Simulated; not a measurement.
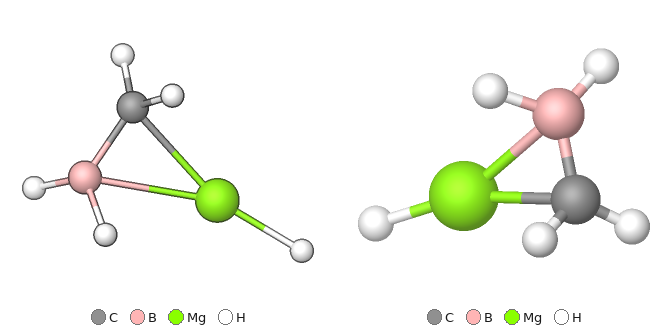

Both panels show the same species.

Computed geometry: PBE0-D4/def2-TZVP optimisation. No frequency run is at hand to confirm it as a minimum.

> Count the atoms of each element.

CH5BMg, 8 atoms: 1 carbon, 5 hydrogen, 1 boron and 1 magnesium.

> What is the point group of this geometry?

C1.

> How many atoms are distinct by symmetry?

8: 1 C, 1 B, 1 Mg, 1 H, 1 H, 1 H, 1 H, 1 H.

> Count the bonded pairs by element.

2 C–H, 2 B–H, 1 C–B, 1 B–Mg, 1 Mg–H, 1 C–Mg. Sticks follow a distance rule.

More results for the same structure follow; atom numbers are the same in all pictures, views and colours differ.

## Electronic properties

No frequency run is at hand to confirm it as a minimum. Properties computed with RKS PBE0-D4/def2-TZVPP.

> Give the dispersion correction at this level.

−9.3 kJ/mol.

> Give the LUMO energy (Kohn–Sham orbital) at this level.

−1.10 eV.

> Estimate the HOMO energy (Kohn–Sham orbital).

−7.23 eV.

## Charges

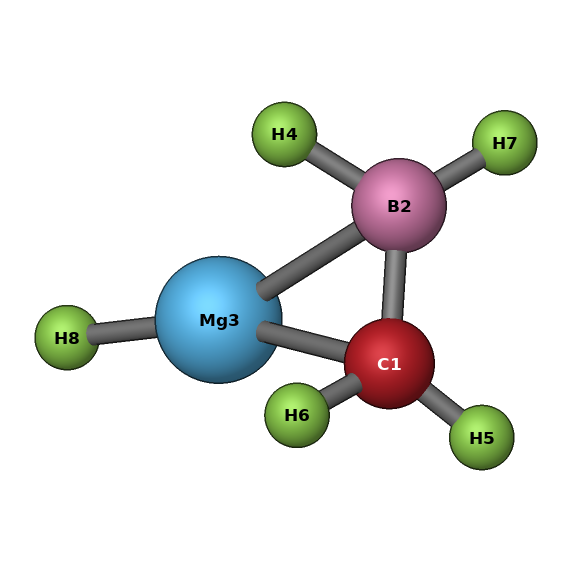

The questions are on Mulliken charges. No frequency run is at hand to confirm it as a minimum. Method: RKS PBE0-D4/def2-TZVP.

> Which atom carries the highest charge (most positive or least negative)?

Mg3 (0.42 e).

> And the lowest?

C1 (−0.37 e).

List the Mulliken charges.

```csv
atom,value (e)
C1,−0.37
B2,−0.15
Mg3,0.42
H4,−0.03
H5,0.14
H6,0.13
H7,0.00
H8,−0.14
```

## Dipole moment

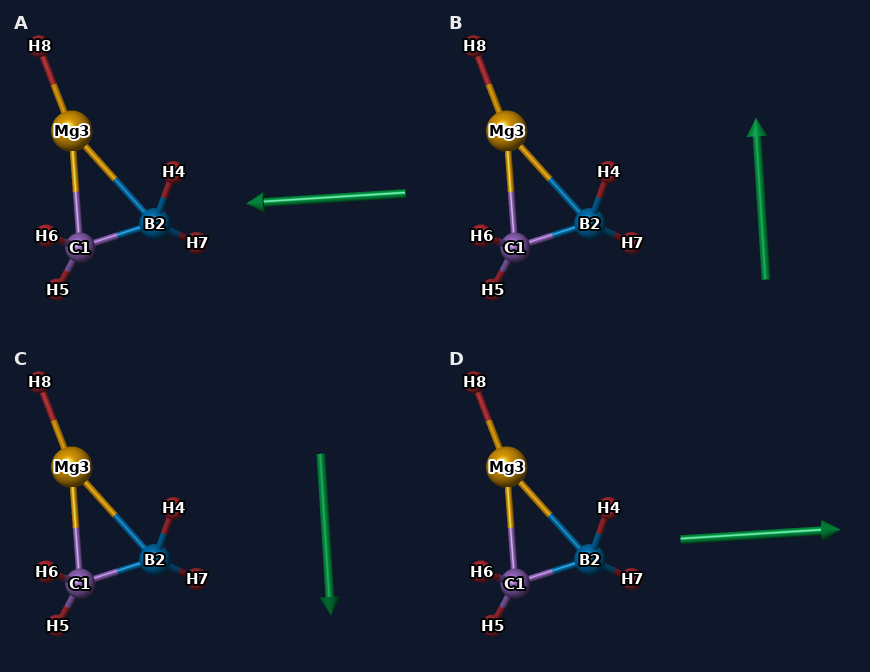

The same molecule four times, each with an arrow. No frequency run is at hand to confirm it as a minimum. Method: RKS PBE0-D4/def2-TZVP.

> Which arrow points along the dipole moment, from the negative to the positive end?

A. The dipole moment is 0.93 D; it points from the side of H4, H7 to the side of H5, H6, H8 (the outermost atoms at the two ends).

Mulliken values depend strongly on the basis set and can even reverse the polarity of a bond.

Wall-clock times with 8 atoms in the input: PBE0-D4/def2-TZVPP, 1.8 s; PBE0-D4/def2-TZVP, 20 s. They ran on 2 threads of Arm Neoverse V2. Launch command: `dft run in.yaml --threads 2 --pin off --events-out ev --progress --plain --max-ram 4352MiB`. The times give a sense of scale, and aren't a controlled comparison. The hosts were shared with other jobs. The program was a development build.
